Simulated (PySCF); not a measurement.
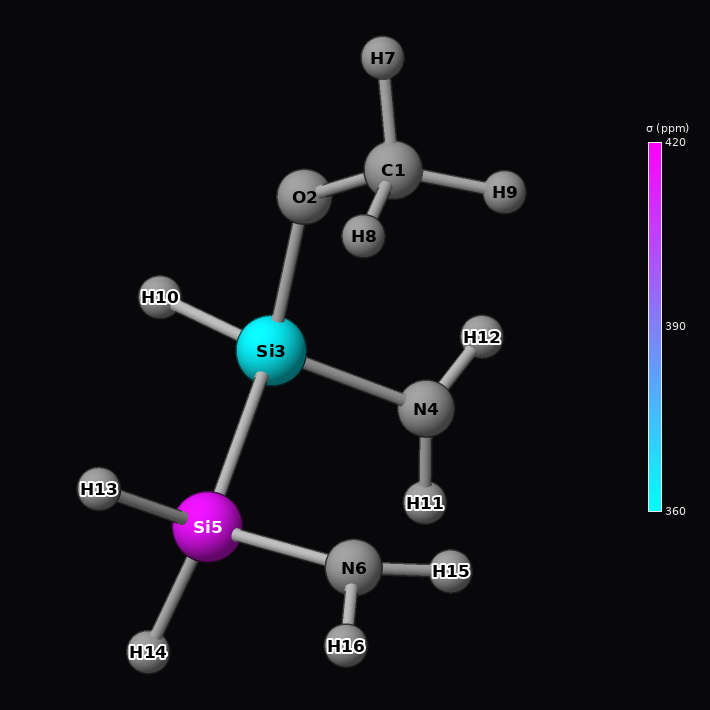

Atoms are coloured by their isotropic NMR shieldings (Si only, the others grey). The geometry was computed by an optimisation with GFN2-xTB. No frequency run is at hand to confirm it as a minimum. Properties computed with GIAO PBE0/pcSseg-1 NMR shielding, non-relativistic, gas phase (PySCF 2.14.0).

List the isotropic NMR shieldings of the Si atoms.

| atom | σ (ppm) |
| --- | --- |
| Si3 | 362.5 |
| Si5 | 415.4 |

The geometry is semi-empirical. Around Si such bond lengths and angles can be off by a tenth of an ångström or more and by several degrees, and values that hang on the shape move with them.

The PBE0/pcSseg-1 NMR shielding run behind this (16 atoms in its input) needed 21 s of wall time on one thread of Arm Neoverse V2, with a peak memory of 0.85 GiB. The host was shared, so the time is rough.
